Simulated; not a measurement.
# SnCl2 (model cell, started as CdI2 type): following an unstable mode

Which phase does SnCl2 (model cell, started as CdI2 type) fall into along its unstable mode, and how much energy does it gain?

Method: DFT PBEsol, scalar-relativistic, plane waves, PAW.

The structure was built from a prototype and need not be the compound's stable phase.

## 1. Set-up

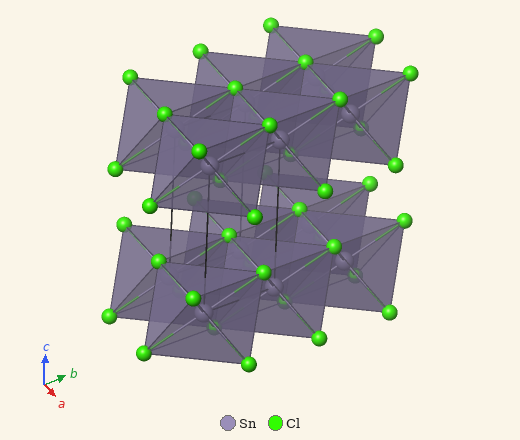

The cell as given, slightly off an axis (tin purple, chlorine green). 1×2×1 cells are drawn. Some periodic images of atoms are drawn too.

## 2. Response at finite wavevector

The cell comes from relaxations at this level that are not shown. Stability and thermal properties need the whole zone. Linear response on a 3×3×2 q mesh gives force constants as far as a supercell of that size would, and the tensors from the zone-centre run are typed in so that the long-range dipole term is interpolated apart.

Contents of input.yaml:

```yaml
crystal:
  lattice:
    - [4.2044724114, 0.0, 0.0]
    - [-2.1022362057, 3.6411799178, 0.0]
    - [0.0, 0.0, 6.1865968417]
  atoms:
    - { symbol: Sn, position: [0.0, 0.0, 0.0] }
    - { symbol: Cl, position: [0.3333333333, 0.6666666667, 0.2403134684] }
    - { symbol: Cl, position: [0.6666666667, 0.3333333333, 0.7596865316] }
kpoints:
  mp_grid: { grid: [9, 9, 4] }
hamiltonian:
  xc: pbesol
scf:
  occupations: { method: fixed }
output:
  eigenvalues: true
phonons:
  method: dfpt
  qmesh: [3, 3, 2]
  temperatures: { t_max: 1000, t_step: 50 }
  qpath:
    path:
      - [[0.0, 0.0, 0.0], [0.5, 0.0, 0.0], [0.33333333, 0.33333333, 0.0], [0.0, 0.0, 0.0], [0.0, 0.0, 0.5], [0.5, 0.0, 0.5], [0.33333333, 0.33333333, 0.5], [0.0, 0.0, 0.5]]
      - [[0.5, 0.0, 0.5], [0.5, 0.0, 0.0]]
      - [[0.33333333, 0.33333333, 0.5], [0.33333333, 0.33333333, 0.0]]
    npoints: 10
  non_analytic_term:
    high_frequency_dielectric_tensor: [[4.7, 0.0, 0.0], [0.0, 4.7, 0.0], [0.0, 0.0, 2.9756]]
    born_effective_charges:
      - { species: Sn, tensor: [[4.2091, 0.0, 0.0], [0.0, 4.2091, 0.0], [0.0, 0.0, 1.4577]] }
      - { species: Cl, tensor: [[-2.1045, 0.0, 0.0], [0.0, -2.1045, 0.0], [0.0, 0.0, -0.7288]] }
      - { species: Cl, tensor: [[-2.1045, 0.0, 0.0], [0.0, -2.1045, 0.0], [0.0, 0.0, -0.7288]] }
    source: "zone-centre run at this cell"
```

On the command line:

```console
$ dft run input.yaml --threads 4 --pin off --max-ram 7168MiB --backend cpu --events-out ev --progress --plain --runs-dir out
```

Numbers of over 12 decimals in the logs are rounded to 6 here.

The program printed:

```text
Warning: phonons: the dynamical matrix that this run interpolates holds no multipole term above the dipole-dipole one, and a site of this crystal is no centre of inversion, so its interpolated transverse optical and acoustic branches and sound speeds can stay off near Gamma, and the density of states and the thermodynamics with them. What a run solves at a wave vector of phonons.qpoints, Gamma apart, where the deck admits one, is free of this, and under fd what a larger phonons.supercell samples
Engine: dft, aarch64-unknown-linux-gnu
Pseudopotentials: kind: paw
Pseudopotential: Sn, paw, valence charge 14, recommended cutoff 420 eV (normal), Sn.paw
Pseudopotential: Cl, paw, valence charge 7, recommended cutoff 420 eV (normal), Cl.paw
Functional definition: PBEsol
  exchange = pbesol_x
  correlation = pbesol_c
Crystal: 3 atoms, lattice volume = 94.712 Å³
Basis set: ecut = 420 eV, 1839 PW (Γ), exchange–correlation on 60×60×90 points (8 copies of the dense FFT grid, shifted against one another)
Bands: 18, of which v1, the nominal top of the filled ones, is band 14 counted from 1 (13 counted from 0)
Symmetry: 12 space group operations
k-points: 43 of 324
Non-local potential: Sn, projectors of the file, l = 0: 2, l = 1: 2, l = 2: 2, l = 3: 2
Non-local potential: Cl, projectors of the file, l = 0: 2, l = 1: 2, l = 2: 2
PAW form: soft (Blöchl's): semilocal exchange-correlation on the pseudo side does not see the compensation charge
PAW frozen core: Sn, regenerated for the run's functional, and the local potential with it (the file was generated under x = pbe(κ = 0.804, μ = 0.219515), c = pbe(β = 0.066725))
PAW frozen core: Cl, regenerated for the run's functional, and the local potential with it (the file was generated under x = pbe(κ = 0.804, μ = 0.219515), c = pbe(β = 0.066725))
PAW one-centre angular grid: Sn, 590 points (default); XC on 64 Gauss nodes
PAW one-centre angular grid: Cl, 110 points (default); XC on 64 Gauss nodes
Initial density: superposition of atomic densities (neutral atoms: chi_scale 0, normalization atom), corrected by the library's trained network
Initial wavefunctions: pseudopotential atomic-orbital guess
Functional: x = pbesol(κ = 0.804, μ = 0.123457), c = pbesol(β = 0.046)
SCF iter   1: F=—  HF=-8074.206285 eV  |F-HF|=—  |Δ(HF+E_count)|=         —  Δρ=3.63e-3  dr2=1.94e-2  ethr=1.77e-3  ⟨swp⟩=5.0  Hψ=3486  notcnv=0  defer=80
preconditioner: auto → Resta (q_TF=auto, 2.227 Å⁻¹)  ε∞=2.7  [insulator: Δε(μ)=1.967 eV  Ē_g=15.575 eV  n_scr=22 (ndim 8)  ℏωp=20.2 eV  f_vac=0.154  ε∞_Penn≈2.7]
SCF iter   2: F=—  HF=-8074.199987 eV  |F-HF|=—  |Δ(HF+E_count)|=   6.30e-3  Δρ=1.31e-3  dr2=1.25e-3  ethr=6.92e-5  ⟨swp⟩=2.7  Hψ=1511  notcnv=0  defer=83
SCF iter   3: F=—  HF=-8074.199799 eV  |F-HF|=—  |Δ(HF+E_count)|=   1.89e-4  Δρ=3.86e-4  dr2=1.12e-4  ethr=4.46e-6  ⟨swp⟩=2.0  Hψ=1465  notcnv=0  defer=83
SCF iter   4: F=—  HF=-8074.199839 eV  |F-HF|=—  |Δ(HF+E_count)|=   4.02e-5  Δρ=1.25e-4  dr2=1.23e-5  ethr=4.00e-7  ⟨swp⟩=2.0  Hψ=1039  notcnv=0  defer=57
SCF iter   5: F=—  HF=-8074.199858 eV  |F-HF|=—  |Δ(HF+E_count)|=   1.90e-5  Δρ=1.97e-5  dr2=5.13e-7  ethr=4.39e-8  ⟨swp⟩=2.0  Hψ=1077  notcnv=0  defer=24
SCF iter   6: F=—  HF=-8074.199858 eV  |F-HF|=—  |Δ(HF+E_count)|=   1.51e-7  Δρ=3.21e-6  dr2=2.25e-8  ethr=1.83e-9  ⟨swp⟩=2.0  Hψ=1136  notcnv=0
SCF iter   7: F=—  HF=-8074.199858 eV  |F-HF|=—  |Δ(HF+E_count)|=   1.02e-7  Δρ=1.17e-6  dr2=2.06e-9  ethr=8.04e-11  ⟨swp⟩=2.0  Hψ=1134  notcnv=0  defer=2
SCF iter   8: F=—  HF=-8074.199858 eV  |F-HF|=—  |Δ(HF+E_count)|=   6.01e-9  Δρ=3.09e-7  dr2=1.17e-10  ethr=7.37e-12  ⟨swp⟩=2.1  Hψ=1145  notcnv=0  defer=6
SCF iter   9: F=-8074.199858 eV  HF=-8074.199858 eV  |F-HF|=5.46e-12  |Δ(HF+E_count)|=  3.51e-10  Δρ=5.40e-8  dr2=3.38e-12  ethr=1.00e-12  ⟨swp⟩=10.1  Hψ=5305  notcnv=0
SCF 1 converged in 9 iterations: F = -8074.199858 eV  dr2 = 3.38e-12
  greatest PAW one-centre occupation: 0.993 electrons in one spin orbital (limit 2), on the Sn atom at site 0 (counted from 0), in its partial waves of l = 2
NSCF: frozen V_eff on 43 k-points
NSCF: frozen V_eff on 95 k-points
DFPT response loops at q = (0, 0, 0) (fractional): preconditioner auto → none (the input reference at scf.mixing.eps_inf says where Resta's filter doesn't serve); β = 0.50; Broyden in place of MSR1
NSCF: frozen V_eff on 190 k-points
DFPT response loops at q = (0, 0, -0.5) (fractional): mixed as the last ones told, above
NSCF: frozen V_eff on 360 k-points
DFPT response loops at q = (0, 0.333333, 0) (fractional): mixed as the last ones told, above
NSCF: frozen V_eff on 360 k-points
DFPT response loops at q = (0, 0.333333, -0.5) (fractional): mixed as the last ones told, above
NSCF: frozen V_eff on 342 k-points
DFPT response loops at q = (0.333333, 0.333333, 0) (fractional): mixed as the last ones told, above
NSCF: frozen V_eff on 342 k-points
DFPT response loops at q = (0.333333, 0.333333, -0.5) (fractional): mixed as the last ones told, above
WARN: phonons: 15 modes above zero would be rigid motions if what is in doubt were free, and are counted in the zero-point energy, free energy, entropy and heat capacity. With what each adds to F at 1000 K, by the weight of its row in the mesh: 3.04 cm⁻¹ (-0.000 eV; rigid weight 1.000, of which rotation 0.000), 3.04 cm⁻¹ (-0.000 eV; rigid weight 1.000, of which rotation 0.000), 5.16 cm⁻¹ (-0.000 eV; rigid weight 1.000, of which rotation 0.000), 5.68 cm⁻¹ (-0.000 eV; rigid weight 0.999, of which rotation 0.000), 5.68 cm⁻¹ (-0.000 eV; rigid weight 0.999, of which rotation 0.000), 7.62 cm⁻¹ (-0.000 eV; [rest of the remark cut]
SCF converged after 9 iterations
Free energy (F): -8074.199858 eV
Harris-Foulkes:  -8074.199858 eV  (|F-HF|=5.46e-12)
Internal energy: -8074.199858 eV  (E = F + TS)
E sigma→0 (E₀):  -8074.199858 eV
Fermi energy:    2.938800 eV
--- Per-component energies (eV) ---
  E_band       = -221.472181
  E_kinetic    = 504.993920
  E_local      = -2014.109133  (includes V_loc(G=0)·N_el)
  E_nonlocal   = 26.403465
  E_hartree    = 969.767924
  E_xc         = -591.512602
  E_vxc        = -339.282062  (∫ρ·V_xc dr)
  E_paw        = -5342.341454  (= ΣΔE_a)
  E_vpaw       = -339.014387  (= ΣTr[D̂ρ^β])
  E_aug_tail   = 0.000189  (compensation charges beyond the density's cutoff)
  E_ewald      = -1627.843872
  E_core_change = 0.441704  (= ΣΔE_core)
  E_smearing   = -0.000000  (= −TS)
  E_closure    = -0.000000  (closes the sum)
  Σ components = -8074.199858   (vs F -8074.199858, Δ=0.00e0)
--- Band table (eV; the first three rows and the last of 43) ---
  k-point 0: bands = [... 10 lower, 0.6624, 0.6624, 1.2461, 1.6853, 5.1573, 6.8961, 6.8961, 10.0749]
  k-point 1: bands = [... 10 lower, 0.7045, 0.7045, 0.8255, 2.1139, 5.0702, 6.8464, 6.8464, 10.4105]
  k-point 2: bands = [... 10 lower, 0.5758, 0.7305, 0.7305, 2.3756, 4.9755, 6.7983, 6.7983, 11.1796]
  k-point 42: bands = [... 10 lower, -0.4116, 1.0299, 1.0299, 2.9388, 7.0332, 7.0332, 7.4371, 11.2314]
--- Phonons (Γ-DFPT): 4 representative perturbations + reference (Σ response iterations 13) ---
  ASR residual: 7.946e-5 → 0.000e0 eV/Å²; symmetrization residual: 1.172e-5 eV/Å²
  ASR residual per site (eV/Å²): 7.95e-5 2.70e-5 2.70e-5
  Γ frequencies (cm⁻¹): 0.00 0.00 0.00 57.17 57.17 147.38 147.38 172.42 182.27
--- Phonons (arbitrary-q DFPT): 6 irreducible q on the 3×3×2 mesh ---
  q = [0.0000, 0.0000, 0.0000] (star 1, of the zone-centre solve; hermiticity 4.32e-6, symmetrization 4.36e-12): -0.00 -0.00 0.00 57.17 57.17 147.38 147.38 172.42 182.27
  q = [0.0000, 0.0000, -0.5000] (star 1, 4 solved perturbations in 276 linear systems a pass and spin channel, the states on 95 of 324 k-point pairs; hermiticity 3.35e-6, symmetrization 4.18e-11): 9.17 9.17 16.77 61.86 61.86 146.19 146.19 170.69 204.91
  q = [0.0000, 0.3333, 0.0000] (star 6, 6 solved perturbations on 180 of 324 k-point pairs; hermiticity 2.34e-6, symmetrization 1.29e-11): -31.27 21.90 43.55 69.67 73.63 136.37 154.69 172.51 201.54
  q = [0.0000, 0.3333, -0.5000] (star 6, 6 solved perturbations on 180 of 324 k-point pairs; hermiticity 2.60e-6, symmetrization 4.79e-12): -32.03 11.07 43.10 68.78 73.91 137.30 157.69 169.83 191.76
  q = [0.3333, 0.3333, 0.0000] (star 2, 4 solved perturbations in 476 linear systems a pass and spin channel, the states on 171 of 324 k-point pairs; hermiticity 2.96e-6, symmetrization 1.38e-7): -73.51 53.43 73.82 73.82 98.41 98.41 156.89 156.89 185.25
  q = [0.3333, 0.3333, -0.5000] (star 2, 4 solved perturbations in 476 linear systems a pass and spin channel, the states on 171 of 324 k-point pairs; hermiticity 2.27e-6, symmetrization 1.56e-7): -68.16 55.10 76.55 76.55 101.64 101.64 155.84 155.84 184.02
  sum rule: each row above includes the acoustic sum rule's correction from the zone centre's row sums; it moved no ω² by more than (0.46 cm⁻¹)²
  mesh force constants: q→R imaginary residual 0.00e0; ASR residual 7.946e-5 → 0.000e0 eV/Å²; symmetrization residual 4.441e-15 eV/Å²
  interpolated dispersion: 94 rows × 9 modes
  density of states and harmonic sums: on the 18×18×10 q-mesh, interpolated from the force constants of a 3×3×2 supercell (with the dipole–dipole term of supplied tensors)
  largest difference from the sums on the solved wave vectors: F 2.31e-2 eV, S 4.81e-5 and C_V 2.49e-5 eV/K
  zero-point energy: 0.055636 eV/cell   skipped modes (ω ≤ 0): 250, of them read as no rigid motion or as one in doubt: 247 (7.654e-1 modes/cell left out, lowest -89.86 cm⁻¹)   rigid motions above zero, counted: 15   left out of the sums: 8.52e-2 of the cell's modes: C_V's classical limit lies that fraction below 3 k_B per atom; for a crystal, a wire or a layer, F and S can be off by more, and a phonons.interpolated_qmesh denser along its periods is the remedy for the sampling
```

Elapsed: 2.8 min, on 4 threads of Arm Neoverse V1, shared host; peak memory 1 GiB.

Numbers from this step:

```
gap on the k-mesh                                       : 2.037 eV
volume per atom                                         : 31.57 Å³
sum-rule residual before enforcement                    : 7.95e-5 eV/Å²
lowest frequency on the path                            : -89.86 cm⁻¹
point group                                             : -3m
highest frequency on the path or at a solved wavevector : 217.7 cm⁻¹
highest optical mode at the zone centre (no LO-TO term) : 182.3 cm⁻¹
lowest optical zone-centre mode                         : 57.17 cm⁻¹
lowest mode on the q mesh (acoustic modes at Γ apart)   : -73.51 cm⁻¹
```

Frequencies (cm⁻¹) solved at each irreducible wavevector; negative means imaginary. Frequencies by wavevector, by row:

| q in reciprocal lattice units | star | mode 1 | mode 2 | mode 3 | mode 4 | mode 5 | mode 6 | mode 7 | mode 8 | mode 9 |
| --- | --- | --- | --- | --- | --- | --- | --- | --- | --- | --- |
| 0 0 0 | 1 | 0 | 0 | 0 | 57.2 | 57.2 | 147.4 | 147.4 | 172.4 | 182.3 |
| 0 0 -0.5 | 1 | 9.2 | 9.2 | 16.8 | 61.9 | 61.9 | 146.2 | 146.2 | 170.7 | 204.9 |
| 0 0.3333 0 | 6 | -31.3 | 21.9 | 43.5 | 69.7 | 73.6 | 136.4 | 154.7 | 172.5 | 201.5 |
| 0 0.3333 -0.5 | 6 | -32 | 11.1 | 43.1 | 68.8 | 73.9 | 137.3 | 157.7 | 169.8 | 191.8 |
| 0.3333 0.3333 0 | 2 | -73.5 | 53.4 | 73.8 | 73.8 | 98.4 | 98.4 | 156.9 | 156.9 | 185.2 |
| 0.3333 0.3333 -0.5 | 2 | -68.2 | 55.1 | 76.5 | 76.5 | 101.6 | 101.6 | 155.8 | 155.8 | 184 |

Interpolated from a 3×3×2 q mesh, with the LO-TO term (at Γ the limit along the path; where Γ stands inside the path, tables give the limit on arrival). The phonon branches at the labelled points (cm⁻¹):

| point | branch 1 | branch 2 | branch 3 | branch 4 | branch 5 | branch 6 | branch 7 | branch 8 | branch 9 |
| --- | --- | --- | --- | --- | --- | --- | --- | --- | --- |
| Γ | 0 | 0 | 0 | 57 | 147 | 147 | 172 | 182 | 218 |
| M | -87 | -42 | 52 | 55 | 83 | 140 | 145 | 183 | 192 |
| K | -74 | 53 | 74 | 74 | 98 | 98 | 157 | 157 | 185 |
| Γ | 0 | 0 | 0 | 57 | 147 | 147 | 172 | 182 | 218 |
| A | 9 | 9 | 17 | 62 | 62 | 146 | 146 | 171 | 205 |
| L | -90 | -42 | 55 | 56 | 83 | 140 | 147 | 177 | 194 |
| H | -68 | 55 | 76 | 76 | 102 | 102 | 156 | 156 | 184 |
| A | 9 | 9 | 17 | 62 | 62 | 146 | 146 | 171 | 205 |
| jump to L | -90 | -42 | 55 | 56 | 83 | 140 | 147 | 177 | 194 |
| M | -87 | -42 | 52 | 55 | 83 | 140 | 145 | 183 | 192 |
| jump to H | -68 | 55 | 76 | 76 | 102 | 102 | 156 | 156 | 184 |
| K | -74 | 53 | 74 | 74 | 98 | 98 | 157 | 157 | 185 |

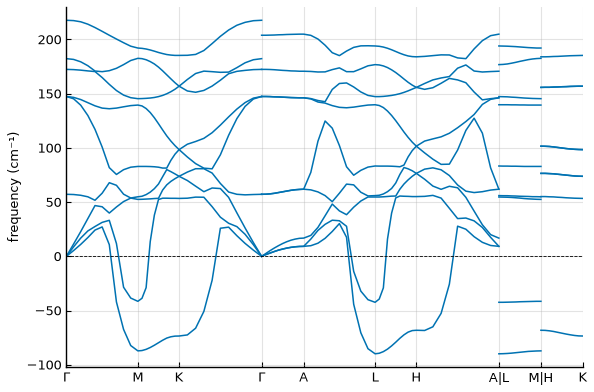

Phonon branches along the path.

Symmetry leaves 6 wavevectors to solve. The lowest mode among them, the acoustic zeros apart, lies at q = (0.333, 0.333, 0) and is imaginary, 73.5i cm⁻¹, so the energy falls along it. Between them the interpolated path dips to 90i cm⁻¹.

## 3. The mode frozen in, largest atomic shift 0 Å

The mode followed lies at q = (0.333, 0.333, 0) with frequency 73.5i cm⁻¹, the softest among the wavevectors solved. At small amplitude the distorted cell has space group no. 147 by a symmetry search on the positions. The undistorted cell that holds it gives the zero of energy on the same k mesh.

System of this step: SnCl2 (model cell, started as CdI2 type). The structure is trigonal, space group P-3m1 (No. 164). Conventional cell: a = 4.204 Å, b = 4.204 Å, c = 6.187 Å, α = 90.00°, β = 90.00°, γ = 120.00°. Sn has 6 Cl at 2.85 Å nearest. Nearest to Cl lie 3 Sn at 2.85 Å. Farther neighbours and most contacts between anions are not listed.

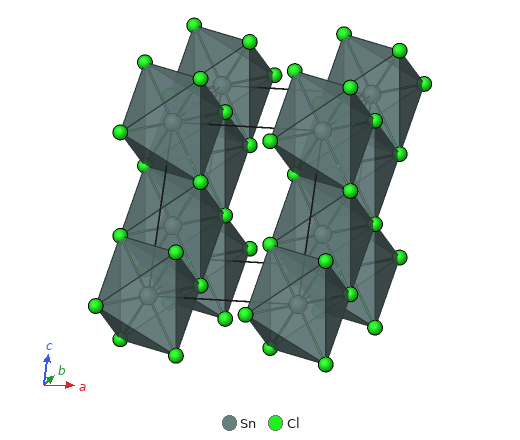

The cell of this step (tin teal, chlorine green). Some periodic images of atoms are drawn too.

Contents of input.yaml:

```yaml
crystal:
  lattice:
    - [0.0, 0.0, -6.1865968417]
    - [0.0, -7.2823598356, 0.0]
    - [-6.3067086171, -3.6411799178, 0.0]
  atoms:
    - { symbol: Sn, position: [0.0, 0.0, 0.0] }
    - { symbol: Sn, position: [0.0, 0.6666666667, 0.6666666667] }
    - { symbol: Sn, position: [0.0, 0.3333333333, 0.3333333333] }
    - { symbol: Cl, position: [0.7596865316, 0.3333333333, 0.6666666667] }
    - { symbol: Cl, position: [0.7596865316, 0.0, 0.3333333333] }
    - { symbol: Cl, position: [0.7596865316, 0.6666666667, 0.0] }
    - { symbol: Cl, position: [0.2403134684, 0.6666666667, 0.3333333333] }
    - { symbol: Cl, position: [0.2403134684, 0.3333333333, 0.0] }
    - { symbol: Cl, position: [0.2403134684, 0.0, 0.6666666667] }
kpoints:
  mp_grid: { grid: [4, 6, 6] }
hamiltonian:
  xc: pbesol
scf:
  occupations: { method: gaussian, width: 0.02 }
output:
  forces: true
  stress: true
  eigenvalues: true
```

The program printed:

```text
[...]
Crystal: 9 atoms, lattice volume = 284.136 Å³
Basis set: ecut = 420 eV, 5541 PW (Γ), exchange–correlation on 90×100×100 points (8 copies of the dense FFT grid, shifted against one another)
Bands: 51, of which v1, the nominal top of the filled ones, is band 42 counted from 1 (41 counted from 0)
Symmetry: 36 space group operations
[...]
k-points: 24 of 144
[...]
k-point 0: bands = [... 38 lower, 1.2461, 1.6852, 2.7220, 2.7220, 5.1572, 6.8960, 6.8960, 7.3987, ... 3 higher]
  k-point 1: bands = [... 38 lower, 1.2285, 1.9962, 2.6875, 2.7107, 5.3853, 6.6866, 6.8726, 6.9806, ... 3 higher]
  k-point 2: bands = [... 38 lower, 1.1783, 2.4260, 2.5716, 2.6979, 5.8975, 6.2634, 6.4126, 6.7524, ... 3 higher]
  k-point 23: bands = [... 38 lower, 0.8058, 2.4730, 2.4730, 2.4730, 6.0322, 6.0322, 6.0322, 7.4080, ... 3 higher]
[key lines of the parts left out:]
SCF converged after 6 iterations
Free energy (F): -24222.599559 eV
Fermi energy:    3.957127 eV
P = ⅓ Tr σ = 0.0039 GPa (0.039 kbar)
```

The job ended after 6 s (4 threads; peak memory 0.79 GiB; 22 s of CPU time).

Numbers from this step:

```yaml
pressure: 0.003940 GPa
energy_from_the_undistorted_cell: 0 meV/atom
```

At this level the gap is 2.04 eV on the k-mesh of the self-consistent run, which can miss the band edges.

## 4. The mode frozen in, largest atomic shift 0.32 Å

The atoms are moved along the unstable eigenvector, the largest shift by 0.32 Å, with the cell fixed.

Contents of input.yaml:

```yaml
crystal:
  lattice:
    - [0.0, 0.0, -6.1865968417]
    - [0.0, -7.2823598356, 0.0]
    - [-6.3067086171, -3.6411799178, 0.0]
  atoms:
    - { symbol: Sn, position: [-0.0057334317, 1.453e-07, -1.453e-07] }
    - { symbol: Sn, position: [0.0057334317, 0.6666665214, 0.666666812] }
    - { symbol: Sn, position: [0.0, 0.3333333333, 0.3333333333] }
    - { symbol: Cl, position: [0.7596865303, 0.3840714649, 0.6412974249] }
    - { symbol: Cl, position: [0.7596865329, -0.0253692418, 0.3840714649] }
    - { symbol: Cl, position: [0.7596865316, 0.6412968566, -0.0253698101] }
    - { symbol: Cl, position: [0.2403134671, 0.6920359084, 0.2825952018] }
    - { symbol: Cl, position: [0.2403134697, 0.2825952018, 0.0253692418] }
    - { symbol: Cl, position: [0.2403134684, 0.0253698101, 0.6920364768] }
kpoints:
  mp_grid: { grid: [4, 6, 6] }
hamiltonian:
  xc: pbesol
scf:
  occupations: { method: gaussian, width: 0.02 }
output:
  forces: true
  stress: true
  eigenvalues: true
```

The program printed:

```text
[...]
k-point 0: bands = [... 38 lower, 1.0337, 1.6948, 2.5959, 2.6602, 5.3663, 6.8466, 6.8466, 7.3753, ... 3 higher]
  k-point 1: bands = [... 38 lower, 1.0379, 1.9995, 2.5661, 2.6520, 5.5681, 6.6505, 6.8626, 7.0023, ... 3 higher]
  k-point 2: bands = [... 38 lower, 1.0427, 2.3813, 2.4931, 2.6367, 6.0049, 6.3536, 6.4994, 6.7235, ... 3 higher]
  k-point 29: bands = [... 38 lower, 0.9070, 2.3697, 2.4410, 2.4410, 5.9938, 6.2404, 6.2404, 7.2854, ... 3 higher]
[key lines of the parts left out:]
SCF converged after 7 iterations
Free energy (F): -24222.720268 eV
Fermi energy:    3.981976 eV
P = ⅓ Tr σ = 0.3388 GPa (3.388 kbar)
```

Wall time 7.1 s (4 threads); peak memory 0.84 GiB.

This step gave:

```yaml
pressure: 0.3388 GPa
gap_on_the_k_mesh: 2.372 eV
energy_from_the_undistorted_cell: -13.41 meV/atom
```

The energy, extrapolated to zero smearing, is -13.41 meV/atom against the undistorted cell.

The run ends at a pressure of 0.34 GPa, with forces up to 0.27 eV/Å.

(Part 1 of 2 ends here.)

[Logs are printed without paths, hosts, clocks, repeated set-up lines and the standing remarks that a program may print on its own settings, such as how far it seeks lower states.]

[Hosts, paths, dates, database ids (printed as entryN), source tags and the programs' standing remarks are cut or masked in the printed files.]
